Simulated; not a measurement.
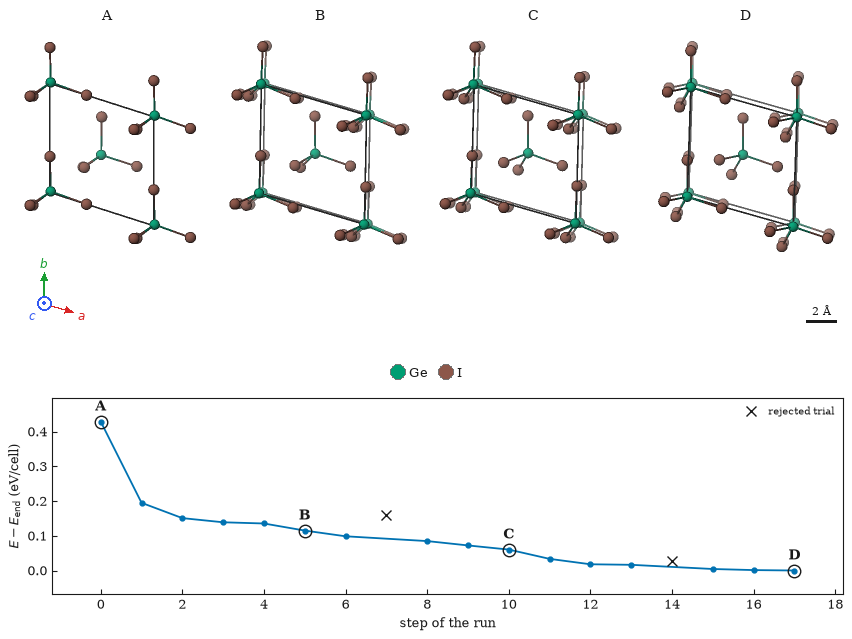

Frames of a relaxation of crystalline GeI$_{4}$ (a generated structure, set up in P1) (coarse preliminary run), marked on the history of the run. A ball-and-stick model of the cell of the calculation, seen along the c axis.

The calculation used DFT PBE, scalar-relativistic, plane waves, PAW.

Input
```yaml
crystal:
  lattice:
    - [4.1647515636, -4.357168389, -4.2697593208]
    - [-4.3148676925, -4.3572867361, 4.1197615391]
    - [-8.752913914, -0.3001139106, -8.6628155178]
  atoms:
    - { symbol: Ge, position: [1.0090770109, 1.0126705488, 0.9947585723] }
    - { symbol: Ge, position: [0.4944654678, 0.4953293377, 0.4983814566] }
    - { symbol: I, position: [0.8380449026, 0.834926412, 0.8366134557] }
    - { symbol: I, position: [0.3217428495, 0.3307618703, 0.3372193179] }
    - { symbol: I, position: [0.3536187226, -0.0001089414, 0.0018248279] }
    - { symbol: I, position: [0.8381880877, 0.4948160885, 0.5038718625] }
    - { symbol: I, position: [0.0014283191, 0.3300289186, -0.0010054892] }
    - { symbol: I, position: [0.5000323588, 0.8458876571, 0.4951916484] }
    - { symbol: I, position: [0.3329560394, 0.3314189161, 0.6677241194] }
    - { symbol: I, position: [0.8104462416, 0.8242691924, 0.1654202286] }
basis:
  ecutwfc: 420
kpoints:
  mp_grid: { grid: [2, 2, 1] }
hamiltonian:
  xc: pbe
scf:
  occupations: { method: gaussian, width: 0.1 }
  lower_state_search: "off"
output:
  forces: true
  stress: true
  eigenvalues: true
relax:
  adjacent_minimum: "off"
  f_tol: 0.025
  max_steps: 60
  cell: { stress_tol: 0.25 }
```

Run as
```bash
dft run input.yaml --threads 1 --pin off --max-ram 2048MiB --backend cpu --events-out ev --progress --plain --runs-dir out
```

Q: Describe the path.

A: The run was cut off at its time limit before the relaxation converged, so the last structure is only a point on the way. The atom that moves furthest relative to the cell is I4 (0.74 Å along [2 −1 0]). Largest moves by element: I 0.74 Å, Ge 0.12 Å. The volume changes by +0.6 %, with a 7.387 → 7.461 Å (+1.0 %), b 7.388 → 7.418 Å (+0.4 %), c 12.319 → 11.974 Å (−2.8 %), α 87.9° → 90.6°, β 88.8° → 89.1°, γ 107.7° → 103.9°. Among the contacts that change: Ge1–I7 2.365 → 2.549 Å, Ge2–I9 2.465 → 2.559 Å, Ge1–I10 2.632 → 2.558 Å, Ge1–I3 2.529 → 2.557 Å. Bond angles that change, for instance: I3–Ge1–I10 103.3° → 111.5°, I3–Ge1–I7 113.7° → 107.9°, I6–Ge2–I8 106.9° → 111.8°. The space group stays P1 (No. 1). After 15 accepted moves (17 points after the start) the energy has fallen by 0.429 eV per cell of the calculation. Largest force component: 1.7 eV/Å at the start, 0.041 eV/Å at the end. The pressure goes from 0.46 to 0.00 GPa. The line search rejected the trial steps at points 7, 14 of the run. Cost: 5.9 min on 1 thread of Arm Neoverse V1, on a shared host, peak memory 0.84 GiB. From step 0 to 5: I5 moves most (0.57 Å), volume +3.4 %, energy −0.314 eV per cell of the calculation. From step 5 to 10: I6 moves most (0.47 Å), volume −1.5 %, energy −54.7 meV per cell of the calculation. From step 10 to 17: I10 moves most (0.54 Å), volume −1.3 %, energy −60.2 meV per cell of the calculation.

```tsv
step	E − E(0), meV/atom	largest force component, eV/Å	pressure, GPa	volume, Å³/atom	note
0	0.00	1.7178	0.46	63.965	
1	-23.39	0.2671	-0.22	64.351	
2	-27.80	0.0415	0.06	65.220	
3	-29.00	0.0307	-0.01	65.986	
4	-29.35	0.0275	0.01	66.053	
5	-31.39	0.0550	0.02	66.151	
6	-33.03	0.0866	-0.05	66.073	
7	-26.90	0.3753	-0.37	64.805	rejected
8	-34.41	0.0582	-0.06	65.806	
9	-35.67	0.0400	-0.05	65.520	
10	-36.86	0.0828	-0.06	65.168	
11	-39.54	0.0320	0.01	64.593	
12	-41.09	0.0909	-0.02	64.089	
13	-41.25	0.1449	-0.02	64.030	
14	-40.16	0.0884	0.05	63.826	rejected
15	-42.45	0.0106	0.01	64.165	
16	-42.77	0.0376	0.00	64.214	
17	-42.89	0.0406	0.00	64.319
```
